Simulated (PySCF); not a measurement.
NMR shielding calculation, with input and output: C$_{5}$H$_{6}$S$_{2}$

- system: C$_{5}$H$_{6}$S$_{2}$ (2-methylthiophene-3-thiol), SMILES Cc1sccc1S
- method: GIAO KT3/pcSseg-1 NMR shielding, non-relativistic, IEF-PCM acetonitrile (PySCF 2.14.0)

The geometry comes from this level: GFN2-xTB, MD frame at 8314.5 fs, 350 K. Figures and captions count atoms from 1; the log counts them from 0 in places.

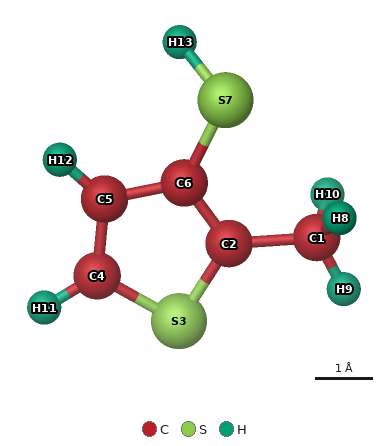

The structure as given in the input (ball-and-stick view, seen at a tilt; atoms are numbered from 1 in the order of the input). Bond lengths as drawn: C–C 1.35 to 1.55 Å, C–H 1.02 to 1.09 Å, C–S 1.68 to 1.73 Å and H–S 1.43 Å.

Input file:
```
{"job": {"kind": "nmr", "xc": "KT3", "basis": "pcSseg-1", "pop": false, "solvent": "acetonitrile"}, "charge": 0, "multiplicity": 1}
C      0.709334    -2.605759     1.758217
C      1.502436    -1.736915     2.759805
S      1.857335    -2.175093     4.354395
C      2.648777    -0.716046     4.598972
C      2.562619     0.194612     3.539475
C      1.852885    -0.462844     2.482723
S      1.641576     0.125719     0.874946
H      1.164237    -2.722612     0.854682
H      0.402460    -3.551127     2.178486
H     -0.179080    -2.027087     1.576840
H      3.247867    -0.574324     5.494663
H      2.983682     1.179874     3.492218
H      1.299964     1.503796     1.074586
```

The first line tells a small driver script what to run in PySCF; the rest is the geometry in Å.

Command:
```bash
OMP_NUM_THREADS=1 python <driver script> task.json out
```

Output:
```
coarse grid: 12400 points
cycle   1  E = -999.1893783221  dE =  1.045e+00  |g| = 4.798e-01  |ddm| = 3.844e+00
cycle   2  E = -999.1129131705  dE =  7.647e-02  |g| = 6.951e-01  |ddm| = 1.356e+00
cycle   3  E = -999.2479938399  dE = -1.351e-01  |g| = 1.498e-01  |ddm| = 9.746e-01
cycle   4  E = -999.2536500181  dE = -5.656e-03  |g| = 4.453e-02  |ddm| = 2.133e-01
cycle   5  E = -999.2541169953  dE = -4.670e-04  |g| = 1.629e-02  |ddm| = 5.147e-02
cycle   6  E = -999.2541811100  dE = -6.411e-05  |g| = 5.195e-03  |ddm| = 1.854e-02
cycle   7  E = -999.2541872305  dE = -6.120e-06  |g| = 2.118e-03  |ddm| = 6.362e-03
final grid: 111768 points
cycle   8  E = -999.3065321862  dE = -2.166e-04  |g| = 1.012e-02  |ddm| = 6.674e-02
cycle   9  E = -999.3064906178  dE =  4.157e-05  |g| = 1.426e-02  |ddm| = 2.184e-02
cycle  10  E = -999.3065406099  dE = -4.999e-05  |g| = 4.710e-03  |ddm| = 1.993e-02
cycle  11  E = -999.3065462451  dE = -5.635e-06  |g| = 1.507e-03  |ddm| = 5.831e-03
cycle  12  E = -999.3065468649  dE = -6.198e-07  |g| = 2.086e-04  |ddm| = 1.942e-03
cycle  13  E = -999.3065468762  dE = -1.129e-08  |g| = 6.828e-05  |ddm| = 3.050e-04
cycle  14  E = -999.3065468769  dE = -7.292e-10  |g| = 4.670e-05  |ddm| = 1.081e-04
cycle  15  E = -999.3065468775  dE = -5.907e-10  |g| = 5.581e-06  |ddm| = 4.553e-05
```

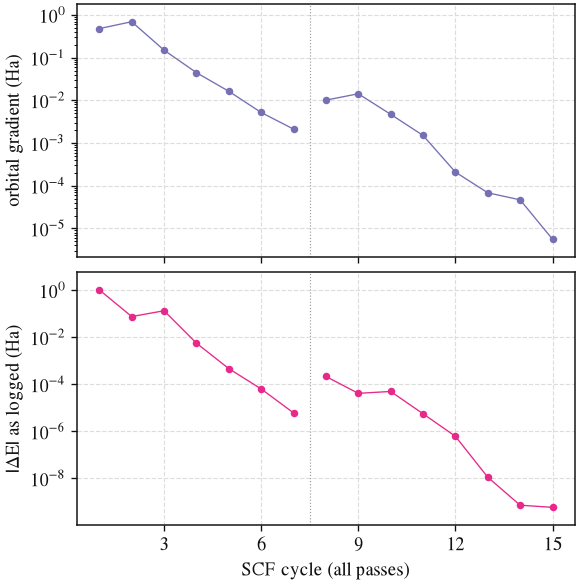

Convergence of the self-consistent field: orbital gradient and size of the energy change against the SCF cycle. The dotted line marks the change from a coarse to the final integration grid. The first 7 cycles use a coarse grid, the final grid takes over at cycle 8, and the field converges after 15 cycles in all.

```
converged SCF energy = -999.3065468775

GIAO shielding tensors (ppm)
atom      isotropic    diamagn.    paramagn.     s11        s22        s33       span
  0 C      168.779     251.565     -82.786    155.875    162.133    188.330     32.455
  1 C       61.654     261.311    -199.658     -6.184     57.686    133.459    139.643
  2 S      338.295    1058.612    -720.317    200.023    352.832    462.031    262.008
  3 C       64.910     262.065    -197.155    -12.738     60.311    147.157    159.894
  4 C       53.945     245.076    -191.132    -22.898     52.877    131.855    154.753
  5 C       67.043     254.718    -187.676     -2.683     71.643    132.168    134.850
  6 S      556.403    1062.622    -506.219    396.240    546.208    726.762    330.521
  7 H       31.199      33.548      -2.350     25.699     30.458     37.439     11.741
  8 H       29.736      27.279       2.458     24.094     28.843     36.271     12.177
  9 H       29.544      33.921      -4.377     24.931     28.398     35.302     10.371
 10 H       24.658      26.936      -2.278     21.176     24.563     28.237      7.061
 11 H       24.248      30.079      -5.832     21.365     24.762     26.618      5.253
 12 H       25.768      29.568      -3.800     18.944     23.579     34.781     15.837
```

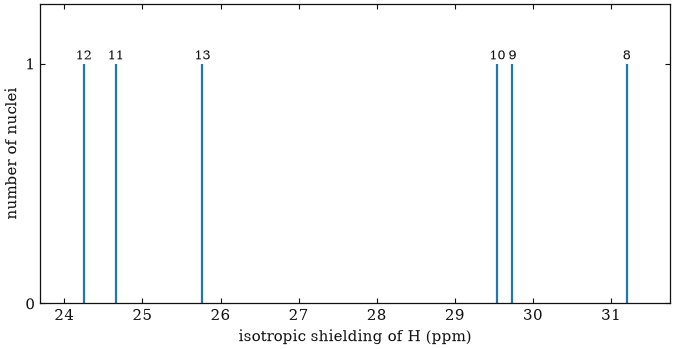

Isotropic shieldings of the hydrogen nuclei in this fixed geometry, labelled by atom number; shielding grows to the right, so chemical shift grows to the left. The least shielded is H12 (24.2 ppm), the most shielded H8 (31.2 ppm).

Results in brief:

| quantity | value |
| --- | --- |
| outcome | converged |
| total energy | −999.306547 hartree |
| HOMO | −5.22 eV |
| LUMO | −1.19 eV |
| dipole moment | 1.07 D |
| isotropic shielding, C | 53.9 to 168.8 ppm |
| isotropic shielding, S | 338.3 to 556.4 ppm |
| isotropic shielding, H | 24.2 to 31.2 ppm |
| hardware | 1 CPU thread, shared host |
| wall time | 14 s |
| peak memory | 0.68 GiB |

Hardware: one thread of Arm Neoverse V2. The machine was shared with other jobs.
